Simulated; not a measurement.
**The puckered SnSe bilayer (AB) between two gates**

Aim: screening and gap of the neutral puckered SnSe bilayer (AB) between oppositely charged gates.

Program: an electronic-structure code. Level of theory: plane-wave DFT, PBE-D3(BJ), built-in PAW. Results are calculated unless marked as measured.

## Step 1: Set-up

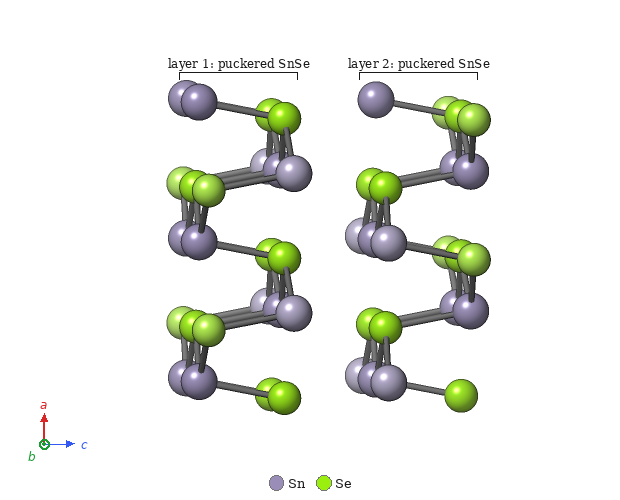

The starting structure, seen from the side, with the c axis across the page (tin purple, selenium green). 2×1×1 cells are drawn. Some periodic images of atoms are drawn too.

The cell holds 8 atoms: 4 Sn and 4 Se. Cell: a = 4.400 Å, b = 4.290 Å, c = 48.187 Å, α = 90.0°, β = 90.0°, γ = 90.0°. Regions: layer 1: puckered SnSe, 4 atoms (2 Sn and 2 Se); layer 2: puckered SnSe, 4 atoms (2 Sn and 2 Se). Vacuum lies along c.

## Step 2: Relaxation

The starting cell is a guess, so the in-plane lattice and the atoms are relaxed first, with the slab cut off from its images along the normal.

File input.yaml:

```yaml
crystal:
  lattice:
    - [4.4, 0.0, 0.0]
    - [0.0, 4.29, 0.0]
    - [0.0, 0.0, 48.1871999996]
  atoms:
    - { symbol: Sn, position: [0.06, 0.0, 0.4108974998] }
    - { symbol: Se, position: [0.44, 0.5, 0.4129727397] }
    - { symbol: Se, position: [0.94, 0.0, 0.4667961616] }
    - { symbol: Sn, position: [0.56, 0.5, 0.4688714015] }
    - { symbol: Sn, position: [0.06, 0.5, 0.5311285985] }
    - { symbol: Se, position: [0.44, 0.0, 0.5332038384] }
    - { symbol: Se, position: [0.94, 0.5, 0.5870272603] }
    - { symbol: Sn, position: [0.56, 0.0, 0.5891025002] }
  periodic: [true, true, false]
kpoints:
  mp_grid: { grid: [8, 8, 1] }
hamiltonian:
  xc: pbe
  dispersion: d3bj
scf:
  occupations: { method: fermi_dirac, width: 0.05 }
  convergence: { dr2_threshold: 1.0e-09 }
relax:
  f_tol: 0.004
  max_steps: 90
  cell: {}
output:
  write_potential: true
  write_density: true
  volumetric_format: npy
```

The run is started by

```console
dft run input.yaml --threads 4 --pin off --max-ram 6144MiB --backend cpu --events-out ev --progress --plain --runs-dir out
```

Numbers of over 12 decimals in the logs are rounded to 6 here.

Output:

```text
Warning: relax.cell: scf.convergence.dr2_threshold = 1e-9 eV is looser than the 2.31559201446e-10 eV advised for a relaxation that steers and ends on the stress (1e-10 eV for each atom of the cell: 8, times the square of relax.cell.stress_2d_tol = 0.05 N/m over 18.6 Å (the atoms' height at the walk's start and 5 Å past either face), 2.690e-2 GPa, over a crystal's default 0.05). What an SCF threshold leaves in a stress goes as its square root, and in the free energy as the threshold itself, and one threshold admits the most on a small cell: [figures from the program's tests cut] Set scf.convergence.dr2_threshold to 2.31559201446e-10 eV or tighter. [rest of the remark cut]
Engine: dft, aarch64-unknown-linux-gnu
Pseudopotentials: kind: paw
Pseudopotential: Sn, paw, valence charge 14, recommended cutoff 420 eV (normal), Sn.paw
Pseudopotential: Se, paw, valence charge 16, recommended cutoff 420 eV (normal), Se.paw
Functional definition: PBE
  parameter kappa = 0.804
  parameter beta = 0.066725
  exchange = pbe_x(kappa = kappa, mu = beta*pi^2/3)
  correlation = pbe_c(beta = beta)
Crystal: 8 atoms, lattice volume = 909.582 Å³
Basis set: ecut = 420 eV, 17829 PW (Γ), exchange–correlation on 60×60×648 points (8 copies of the dense FFT grid, shifted against one another)
Bands: 72, of which v1, the nominal top of the filled ones, is band 60 counted from 1 (59 counted from 0)
Symmetry: 4 space group operations
Space group: Pmc21 (ITA 26), of the structure as read, at distance tolerance 9.7e-5 Å
k-points: 25 of 64 (time reversal used)
Non-local potential: Sn, projectors of the file, l = 0: 2, l = 1: 2, l = 2: 2, l = 3: 2
Non-local potential: Se, projectors of the file, l = 0: 2, l = 1: 2, l = 2: 3, l = 3: 1
PAW form: soft (Blöchl's): semilocal exchange-correlation on the pseudo side does not see the compensation charge
PAW one-centre angular grid: Sn, 590 points (default); XC on 64 Gauss nodes
PAW one-centre angular grid: Se, 590 points (default); XC on 64 Gauss nodes
Initial density: superposition of atomic densities (neutral atoms: chi_scale 0, normalization atom), corrected by the library's trained network
Initial wavefunctions: pseudopotential atomic-orbital guess
Functional: x = pbe(κ = 0.804, μ = 0.219515), c = pbe(β = 0.066725)
SCF iter   1: F=—  HF=-45978.491387 eV  |F-HF|=—  |Δ(HF+E_count)|=         —  Δρ=8.64e-4  dr2=3.20e-2  ethr=1.77e-3  ⟨swp⟩=11.8  Hψ=9205  notcnv=0  defer=20
preconditioner: auto → Resta (q_TF=auto, 1.947 Å⁻¹)  ε∞=1.4  [insulator: Δε(μ)=1.137 eV  Ē_g=16.584 eV  σ=0.050 eV  W_gap=1.00  n_scr=108 (ndim 8)  ℏωp=11.0 eV  f_vac=0.738  D(μ)=0.00/eV (n_scr^D=0)  ε∞_Penn≈1.4  vacuum switching on, ρ_ref=2.0e-2 e/Å³]
SCF iter   2: F=—  HF=-45978.494340 eV  |F-HF|=—  |Δ(HF+E_count)|=   2.95e-3  Δρ=9.20e-4  dr2=1.06e-1  ethr=2.67e-5  ⟨swp⟩=4.2  Hψ=4129  notcnv=0  defer=108
SCF iter   3: F=—  HF=-45978.482617 eV  |F-HF|=—  |Δ(HF+E_count)|=   1.17e-2  Δρ=3.56e-4  dr2=3.16e-3  ethr=2.67e-5  ⟨swp⟩=2.4  Hψ=2193  notcnv=0  defer=108
SCF iter   4: F=—  HF=-45978.482783 eV  |F-HF|=—  |Δ(HF+E_count)|=   1.66e-4  Δρ=1.38e-4  dr2=1.70e-4  ethr=2.63e-6  ⟨swp⟩=3.1  Hψ=2699  notcnv=0  defer=108
SCF iter   5: F=—  HF=-45978.482955 eV  |F-HF|=—  |Δ(HF+E_count)|=   1.72e-4  Δρ=4.55e-5  dr2=1.81e-5  ethr=1.41e-7  ⟨swp⟩=3.0  Hψ=2950  notcnv=0  defer=108
SCF iter   6: F=—  HF=-45978.482902 eV  |F-HF|=—  |Δ(HF+E_count)|=   5.24e-5  Δρ=1.59e-5  dr2=2.43e-6  ethr=1.51e-8  ⟨swp⟩=3.0  Hψ=3012  notcnv=0  defer=108
SCF iter   7: F=—  HF=-45978.482956 eV  |F-HF|=—  |Δ(HF+E_count)|=   5.35e-5  Δρ=5.41e-6  dr2=3.67e-7  ethr=2.02e-9  ⟨swp⟩=3.0  Hψ=3174  notcnv=0  defer=108
SCF iter   8: F=—  HF=-45978.482956 eV  |F-HF|=—  |Δ(HF+E_count)|=   1.51e-7  Δρ=1.67e-6  dr2=2.76e-8  ethr=3.06e-10  ⟨swp⟩=3.0  Hψ=3111  notcnv=0  defer=108
SCF iter   9: F=—  HF=-45978.482956 eV  |F-HF|=—  |Δ(HF+E_count)|=   3.61e-8  Δρ=4.52e-7  dr2=2.68e-9  ethr=2.30e-11  ⟨swp⟩=3.0  Hψ=3101  notcnv=0  defer=108
SCF iter  10: F=-45978.482956 eV  HF=-45978.482956 eV  |F-HF|=3.19e-9  |Δ(HF+E_count)|=   4.28e-9  Δρ=1.32e-7  dr2=1.25e-10  ethr=1.00e-12  ⟨swp⟩=11.2  Hψ=11685  notcnv=0
SCF 1 converged in 10 iterations: F = -45978.482956 eV  dr2 = 1.25e-10
  greatest PAW one-centre occupation: 1.000 electrons in one spin orbital (limit 2), on the Se atom at site 5 (counted from 0), in its partial waves of l = 2
relax step   1: F+E_penalty+E_count = -45978.48295587 eV  Δ(F+E_penalty+E_count) = +0.000e0 eV  max|allowed force component| = 7.064e-1 eV/Å  Δτ_max = 0.0000 Å  P = +3.352 N/m  Ω = 909.582 Å³  fix = [c, alpha, beta]  reactions: c +0.000 N/m  (10 SCF iters, accepted)
Crystal: 8 atoms, lattice volume = 910.525 Å³
Basis set: ecut = 420 eV, 17825 PW (Γ), exchange–correlation on 60×60×648 points (8 copies of the dense FFT grid, shifted against one another)
Initial density: handed on by an earlier stage of this run
Initial wavefunctions: those handed on with the density
iter 1 solved again at ethr=1.76e-4 eV; its pass at ethr=3.10e-3 eV (dr2=2.11e-1 eV) is discarded
SCF iter   1: F=—  HF=-45978.788859 eV  |F-HF|=—  |Δ(HF+E_count)|=         —  Δρ=3.75e-3  dr2=2.12e-1  ethr=1.76e-4  ⟨swp⟩=3.9  Hψ=9874  notcnv=0
preconditioner: auto → Resta (q_TF=auto, 1.946 Å⁻¹)  ε∞=1.5  [insulator: Δε(μ)=0.896 eV  Ē_g=16.358 eV  σ=0.050 eV  W_gap=1.00  n_scr=108 (ndim 8)  ℏωp=11.0 eV  f_vac=0.737  D(μ)=0.00/eV (n_scr^D=0)  ε∞_Penn≈1.5  vacuum switching on, ρ_ref=1.9e-2 e/Å³]
SCF iter   2: F=—  HF=-45978.743811 eV  |F-HF|=—  |Δ(HF+E_count)|=   4.50e-2  Δρ=2.00e-3  dr2=3.92e-2  ethr=1.76e-4  ⟨swp⟩=4.8  Hψ=3549  notcnv=0
SCF iter   3: F=—  HF=-45978.743237 eV  |F-HF|=—  |Δ(HF+E_count)|=   5.74e-4  Δρ=9.74e-4  dr2=3.31e-2  ethr=3.27e-5  ⟨swp⟩=4.1  Hψ=3776  notcnv=0  defer=10
SCF iter   4: F=—  HF=-45978.745884 eV  |F-HF|=—  |Δ(HF+E_count)|=   2.65e-3  Δρ=6.82e-4  dr2=5.21e-2  ethr=2.76e-5  ⟨swp⟩=3.2  Hψ=2627  notcnv=0  defer=42
SCF iter   5: F=—  HF=-45978.741126 eV  |F-HF|=—  |Δ(HF+E_count)|=   4.76e-3  Δρ=2.96e-4  dr2=7.47e-3  ethr=2.76e-5  ⟨swp⟩=2.2  Hψ=2147  notcnv=0  defer=44
SCF iter   6: F=—  HF=-45978.740412 eV  |F-HF|=—  |Δ(HF+E_count)|=   7.14e-4  Δρ=8.68e-5  dr2=4.58e-4  ethr=6.22e-6  ⟨swp⟩=2.4  Hψ=2164  notcnv=0  defer=44
SCF iter   7: F=—  HF=-45978.740379 eV  |F-HF|=—  |Δ(HF+E_count)|=   3.28e-5  Δρ=1.98e-5  dr2=1.05e-5  ethr=3.82e-7  ⟨swp⟩=2.6  Hψ=2329  notcnv=0  defer=44
SCF iter   8: F=—  HF=-45978.740334 eV  |F-HF|=—  |Δ(HF+E_count)|=   4.50e-5  Δρ=4.38e-6  dr2=3.04e-7  ethr=8.75e-9  ⟨swp⟩=3.0  Hψ=3111  notcnv=0  defer=39
[...]
SCF iter   7: F=—  HF=-45978.789877 eV  |F-HF|=—  |Δ(HF+E_count)|=   5.20e-5  Δρ=4.33e-6  dr2=1.04e-7  ethr=4.13e-9  ⟨swp⟩=3.0  Hψ=2820  notcnv=0  defer=1
SCF iter   8: F=—  HF=-45978.789877 eV  |F-HF|=—  |Δ(HF+E_count)|=   9.46e-8  Δρ=8.81e-7  dr2=1.15e-8  ethr=8.70e-11  ⟨swp⟩=3.2  Hψ=3593  notcnv=0  defer=1
SCF iter   9: F=—  HF=-45978.789877 eV  |F-HF|=—  |Δ(HF+E_count)|=  7.57e-10  Δρ=2.79e-7  dr2=1.14e-9  ethr=9.54e-12  ⟨swp⟩=2.8  Hψ=3454  notcnv=0  defer=1
SCF iter  10: F=-45978.789877 eV  HF=-45978.789877 eV  |F-HF|=6.77e-10  |Δ(HF+E_count)|=  1.46e-10  Δρ=8.68e-8  dr2=9.14e-11  ethr=1.00e-12  ⟨swp⟩=11.1  Hψ=11063  notcnv=0
SCF 3 converged in 10 iterations: F = -45978.789877 eV  dr2 = 9.14e-11
relax step   3: F+E_penalty+E_count = -45978.78987725 eV  Δ(F+E_penalty+E_count) = -4.954e-2 eV  max|allowed force component| = 3.823e-2 eV/Å  Δτ_max = 0.0660 Å  P = -0.325 N/m  Ω = 904.930 Å³  energy of the carried Pulay correction = +1.957e-4 eV  fix = [c, alpha, beta]  reactions: c +0.000 N/m  (10 SCF iters, accepted)
[...]
relax step   4: F+E_penalty+E_count = -45978.78226191 eV  Δ(F+E_penalty+E_count) = +7.615e-3 eV  max|allowed force component| = 6.827e-2 eV/Å  Δτ_max = 0.0876 Å  P = +0.171 N/m  Ω = 902.224 Å³  energy of the carried Pulay correction = +3.100e-4 eV  fix = [c, alpha, beta]  (10 SCF iters, rejected (line search))
[...]
relax step   5: F+E_penalty+E_count = -45978.79193771 eV  Δ(F+E_penalty+E_count) = -2.060e-3 eV  max|allowed force component| = 1.353e-2 eV/Å  Δτ_max = 0.0226 Å  P = +0.100 N/m  Ω = 895.701 Å³  energy of the carried Pulay correction = +5.869e-4 eV  fix = [c, alpha, beta]  reactions: c +0.000 N/m  (9 SCF iters, accepted)
[...]
relax step   6: F+E_penalty+E_count = -45978.79238203 eV  Δ(F+E_penalty+E_count) = -4.443e-4 eV  max|allowed force component| = 9.929e-3 eV/Å  Δτ_max = 0.0055 Å  P = +0.003 N/m  Ω = 897.690 Å³  energy of the carried Pulay correction = +5.023e-4 eV  fix = [c, alpha, beta]  reactions: c +0.000 N/m  (7 SCF iters, accepted)
[...]
relax step   7: F+E_penalty+E_count = -45978.79243525 eV  Δ(F+E_penalty+E_count) = -5.322e-5 eV  max|allowed force component| = 1.720e-3 eV/Å  Δτ_max = 0.0024 Å  P = +0.003 N/m  Ω = 897.466 Å³  energy of the carried Pulay correction = +5.118e-4 eV  fix = [c, alpha, beta]  reactions: c +0.000 N/m  (7 SCF iters, accepted)
Initial wavefunctions: pseudopotential atomic-orbital guess (no wavefunctions were taken with the density)
iter 1 solved again at ethr=1.15e-6 eV; its pass at ethr=3.10e-3 eV (dr2=1.38e-3 eV) is discarded
SCF iter   1: F=—  HF=-45978.792041 eV  |F-HF|=—  |Δ(HF+E_count)|=         —  Δρ=5.98e-6  dr2=6.57e-8  ethr=1.15e-6  ⟨swp⟩=5.2  Hψ=14787  notcnv=0
eigensolver tolerance schedule: the retry pair's looser diagonalisation over-reported the residual by 21030.17 of it (diagonalisation noise at an unbounded share of the residual, at the tolerance the schedule requests for it); recorded, not acted on — ethr = c·dr2/N_el stays at c = 1.0e-1
SCF iter   2: F=—  HF=-45978.791991 eV  |F-HF|=—  |Δ(HF+E_count)|=   4.99e-5  Δρ=3.91e-6  dr2=4.59e-8  ethr=5.48e-11  ⟨swp⟩=6.0  Hψ=6489  notcnv=0
SCF iter   3: F=—  HF=-45978.791991 eV  |F-HF|=—  |Δ(HF+E_count)|=   1.55e-8  Δρ=1.50e-6  dr2=7.87e-9  ethr=3.83e-11  ⟨swp⟩=2.6  Hψ=2880  notcnv=0
SCF iter   4: F=—  HF=-45978.791991 eV  |F-HF|=—  |Δ(HF+E_count)|=   1.13e-8  Δρ=5.80e-7  dr2=1.50e-8  ethr=6.56e-12  ⟨swp⟩=3.0  Hψ=3244  notcnv=0
SCF iter   5: F=—  HF=-45978.791991 eV  |F-HF|=—  |Δ(HF+E_count)|=   1.72e-9  Δρ=3.97e-7  dr2=3.62e-9  ethr=6.56e-12  ⟨swp⟩=2.8  Hψ=2275  notcnv=0
SCF iter   6: F=-45978.791991 eV  HF=-45978.791991 eV  |F-HF|=1.75e-10  |Δ(HF+E_count)|=  6.69e-10  Δρ=1.54e-7  dr2=1.65e-10  ethr=1.00e-12  ⟨swp⟩=12.6  Hψ=13697  notcnv=0
SCF 8 converged in 6 iterations: F = -45978.791991 eV  dr2 = 1.65e-10
relax step   8: F+E_penalty+E_count = -45978.79199097 eV  Δ(F+E_penalty+E_count) = +4.443e-4 eV  max|allowed force component| = 1.682e-3 eV/Å  Δτ_max = 0.0000 Å  P = -0.001 N/m  Ω = 897.466 Å³  fix = [c, alpha, beta]  reactions: c +0.000 N/m  stress off target by 7.86e-3 N/m on what of the cell is left free  SCF on the basis re-selected at this cell (its energy is not comparable with the rows above)  (6 SCF iters)
basis re-selected at this cell: Δ(F+E_penalty+E_count) = +4.443e-4 eV, ΔP = -0.004 N/m vs the last step (what re-selecting the basis moved, of the pressure what is left beyond the Pulay correction that the steps carried, after the strain that the cell walked since its last selection, with what the two solves' SCF thresholds leave and, on support functions, any second-order correction that the steps lacked; it is no m [...]
SCF converged after 6 iterations
Free energy (F): -45978.791991 eV
Harris-Foulkes:  -45978.791991 eV  (|F-HF|=1.75e-10)
Internal energy: -45978.791983 eV  (E = F + TS)
E sigma→0 (E₀):  -45978.791987 eV
Entropy (-TS):   -0.000008 eV (-0.001 meV/atom)
Fermi energy:    -3.960950 eV
--- Per-component energies (eV) ---
  E_band       = -3471.636430
  E_kinetic    = 1214.289652
  E_local      = -597924.425733  (includes V_loc(G=0)·N_el)
  E_nonlocal   = -2514.167083
  E_hartree    = 298528.353467
  E_xc         = -1949.112514
  E_vxc        = -777.889508  (∫ρ·V_xc dr)
  E_paw        = -24178.688029  (= ΣΔE_a)
  E_vpaw       = -526.148339  (= ΣTr[D̂ρ^β])
  E_aug_tail   = -0.002366  (compensation charges beyond the density's cutoff)
  E_ewald      = 280847.326913
  E_disp       = -2.366290  (pairwise vdW)
  E_smearing   = -0.000008  (= −TS)
  E_closure    = 0.000000  (closes the sum)
  Σ components = -45978.791991   (vs F -45978.791991, Δ=0.00e0)
--- Forces (eV/Å), atoms counted from 1 ---
  atom   1  Sn     0.00019581     0.00000000     0.00085218
  atom   2  Se    -0.00007278     0.00000000    -0.00120388
  atom   3  Se     0.00084250     0.00000000     0.00156053
  atom   4  Sn    -0.00096574     0.00000000    -0.00168250
  atom   5  Sn    -0.00096574     0.00000000     0.00168250
  atom   6  Se     0.00084250     0.00000000    -0.00156053
  atom   7  Se    -0.00007278     0.00000000     0.00120388
  atom   8  Sn     0.00019581     0.00000000    -0.00085218
  max |Σ_I F_I| component: 4.25e-7 eV/Å
--- 2D stress c σ (N/m, compression-positive) ---
        0.005568       0.000000       0.000000
        0.000000      -0.007860       0.000000
        0.000000       0.000000       0.000000
  P = ½ c Tr σ = -0.0011 N/m
--- Band table (eV; the first three rows and the last of 25) ---
  k-point 0: bands = [... 56 lower, -6.0615, -6.0517, -4.8776, -4.7862, -3.3238, -1.7454, -1.4431, -1.2098, ... 8 higher]
  k-point 1: bands = [... 56 lower, -5.9101, -5.8084, -4.8924, -4.8627, -3.2564, -1.7204, -1.4326, -1.2984, ... 8 higher]
  k-point 2: bands = [... 56 lower, -5.3904, -5.3485, -5.0769, -4.9645, -2.9791, -2.4600, -2.3274, -2.0026, ... 8 higher]
  k-point 24: bands = [... 56 lower, -6.0616, -6.0616, -5.9764, -5.9764, -1.5078, -1.5078, -1.3323, -1.3323, ... 8 higher]
  the weakly bound empty levels are not read free of the cell's end (no_gap_told)
--- Relaxed structure (7 steps of the walk, 6 accepted, 1 SCFs on fresh bases) ---
  F+E_penalty+E_count = -45978.79199097 eV   max|allowed force component| = 1.682e-3 eV/Å   (the final SCF, on the basis selected at the relaxed cell)
  cell:  # Å, volume = 897.4656 Å³
    - [4.392041, 0.0, 0.0]
    - [0.0, 4.240526, 0.0]
    - [0.0, 0.0, 48.1871999996]
  atoms:
    - { symbol: Sn, position: [0.031965, 0, 0.410113] }
    - { symbol: Se, position: [0.466277, 0.500000, 0.414494] }
    - { symbol: Se, position: [0.967638, 0, 0.466411] }
    - { symbol: Sn, position: [0.534120, 0.500000, 0.470968] }
    - { symbol: Sn, position: [0.034120, 0.500000, 0.529032] }
    - { symbol: Se, position: [0.467638, 0, 0.533589] }
    - { symbol: Se, position: [0.966277, 0.500000, 0.585506] }
    - { symbol: Sn, position: [0.531965, 0, 0.589887] }
```

Run time: 11 min. Hardware: 4 threads of Arm Neoverse N1, shared host; peak memory 2.4 GiB; 41 min of CPU time.

Step by step:

```
step  energy less that of the first step (eV)  largest force component (eV/Å)  volume (Å³)
   1                                   0.0000                          0.7064       909.58
   2                                  -0.2574                          0.3858       910.52
   3                                  -0.3069                          0.0382       904.93
   4                                  -0.2993                          0.0683       902.22
   5                                  -0.3090                          0.0135       895.70
   6                                  -0.3094                          0.0099       897.69
   7                                  -0.3095                          0.0017       897.47
  8*                                  -0.3090                          0.0017       897.47
```

Relaxation steps marked * repeat the geometry before them on a plane-wave basis chosen anew for their cell, so energy and pressure can jump there. Relaxation step 4 was tried and not accepted.

Forces are held to the 4 operations that the run works with; a distortion that breaks them can't arise in this run.

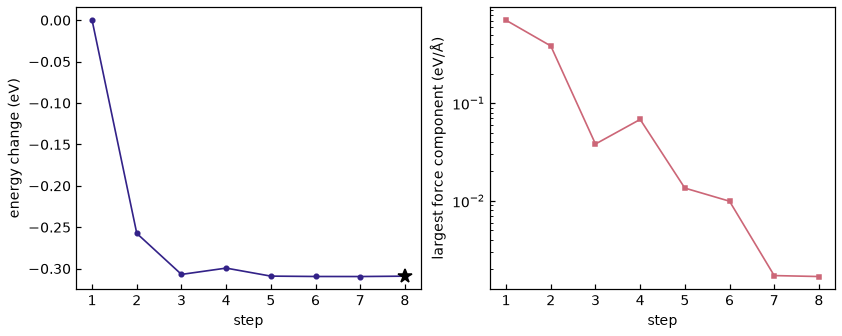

Energy and largest force along the relaxation. Stars mark steps on a basis chosen anew.

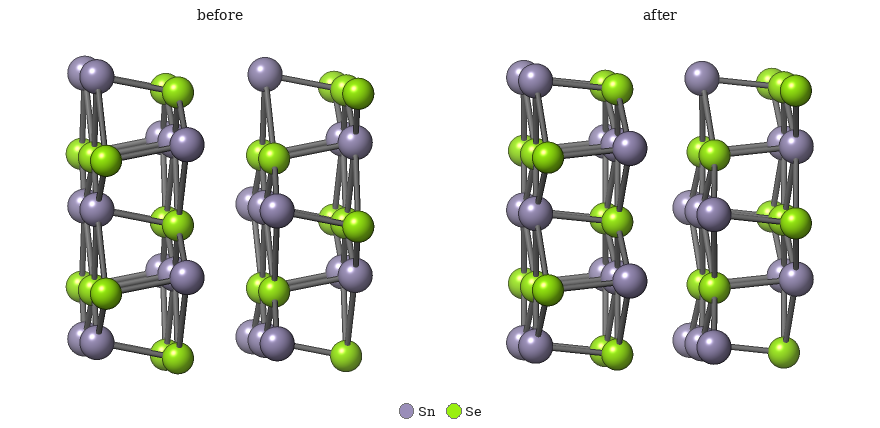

Before and after, at one scale.

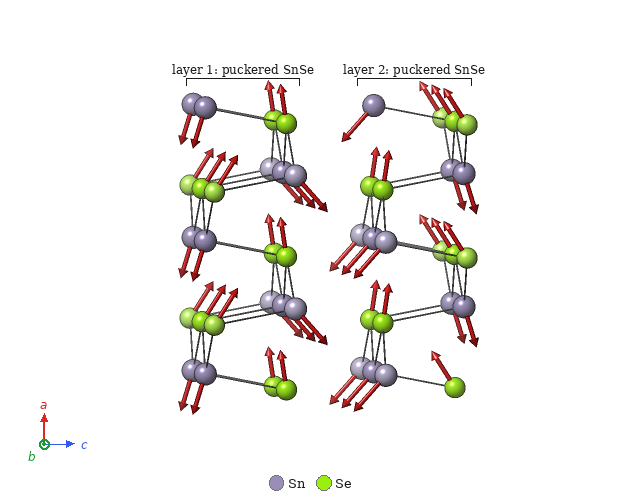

Displacements in the relaxation, exaggerated, measured against the changing cell; the longest in the cell stands for 0.15 Å. 2×1×1 cells are drawn. Some periodic images of atoms are drawn too.

```
cell as run  before  after  change
      a (Å)   4.400  4.392  -0.2 %
      b (Å)   4.290  4.241  -1.2 %
```

The atoms that moved most (Å, along periodic axes as changes of fractional coordinates times the final cell, across vacuum about the mean position):

```
atom      dx     dy      dz  length
 Sn4  -0.114  0.000   0.101   0.152
 Sn5  -0.114  0.000  -0.101   0.152
 Se7   0.115  0.000  -0.073   0.137
 Se2   0.115  0.000   0.073   0.137
 Sn1  -0.123  0.000  -0.038   0.129
 Sn8  -0.123  0.000   0.038   0.129
 Se6   0.121  0.000   0.019   0.123
 Se3   0.121  0.000  -0.019   0.123
```

The lattice constant a goes from 4.400 to 4.392 Å.

(Part 1 of 3 ends here.)

[Logs are printed without paths, hosts, clocks, repeated set-up lines and the standing remarks that a program may print on its own settings, such as how far it seeks lower states.]

[Hosts, paths, dates, database ids (printed as entryN), source tags and the programs' standing remarks are cut or masked in the printed files.]

[Maps of the electrostatic potential energy from the program leave out the sawtooth potential of an applied field or a dipole correction, so their vacuum need not be flat; planar profiles and work functions include it.]
